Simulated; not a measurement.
```sh
dft run in.yaml --threads 2 --pin off --events-out ev --progress --plain --max-ram 4352MiB
```

```yaml
crystal:
  periodic: [false, false, false]
  atoms:
    - {symbol: B, position_ang: [-1.244766, -1.768380, 1.462492]}
    - {symbol: C, position_ang: [-0.509660, -0.618072, 1.134865]}
    - {symbol: C, position_ang: [0.254663, 0.025166, 0.115636]}
    - {symbol: S, position_ang: [-0.704208, 0.881232, -1.177935]}
    - {symbol: H, position_ang: [0.999358, -0.638795, -0.339162]}
    - {symbol: H, position_ang: [0.845042, 0.781907, 0.666029]}
    - {symbol: H, position_ang: [0.359573, 1.336943, -1.861926]}
basis:
  gaussian: {orbitals: def2-TZVPP}
hamiltonian: {xc: {name: wB97M-V}}
```

Work out the structure from the coordinates.

The molecule is C2H3BS. This geometry has C1 symmetry. Coordination: 1 C bent; 1 C tetrahedral; 1 S bent.

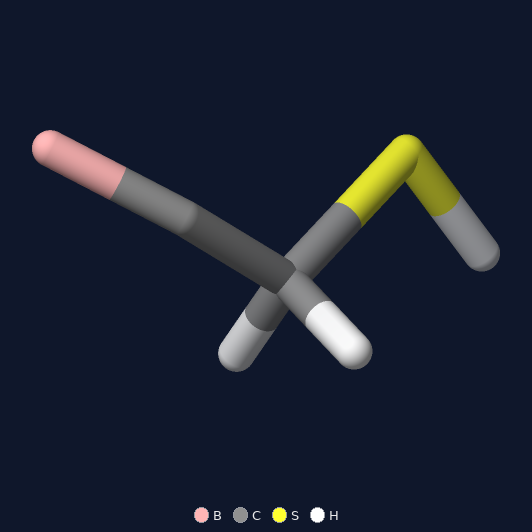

The wB97M-V/def2-TZVPP run behind this (7 atoms in its input) took 24 s on 2 threads of Arm Neoverse V2. The host was shared, so the time is rough. The program was a development build.
